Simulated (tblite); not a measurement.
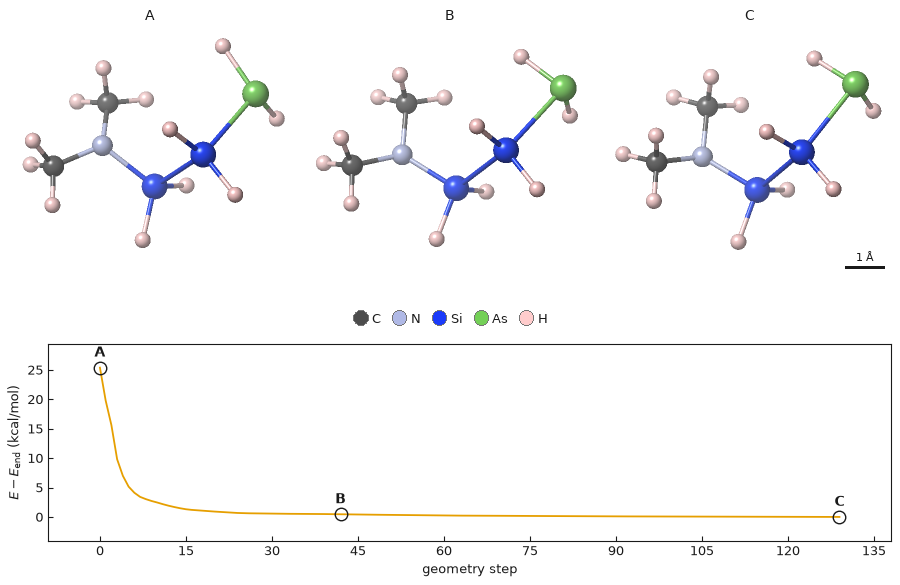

Frames of a relaxation of C₂H₁₂AsNSi₂, marked on the history of the run. A ball-and-stick model, seen at a tilt.

All numbers below come from tblite, GFN2-xTB geometry optimisation, gas phase. 

What happens along the run?

An H atom moves most after the best rigid fit: 0.67 Å. Largest moves by element: H 0.67 Å, N 0.54 Å, As 0.45 Å, Si 0.20 Å, C 0.20 Å. Some distances before and after: Si–Si 2.252 → 2.333 Å, As–H 1.568 → 1.503 Å, C–N 1.408 → 1.440 Å, C–H 1.121 → 1.093 Å. Among the angles between lasting bonds that change: H–As–H 107.8° → 89.2°, Si–As–H 109.6° → 92.6°, Si–As–H 107.1° → 92.5°. Over 129 geometry steps the energy falls by 25.4 kcal/mol. From step 0 to 42: the N atom moves most (0.43 Å), energy −24.9 kcal/mol. From step 42 to 129: an H atom moves most (0.46 Å), energy −0.45 kcal/mol.

Run time: the GFN2-xTB geometry optimisation behind this (18 atoms in its input) took 3.6 s (wall time) on one thread of Intel Xeon at 2.5 GHz, with a peak memory of 0.18 GiB. The host was shared, so the time is rough.
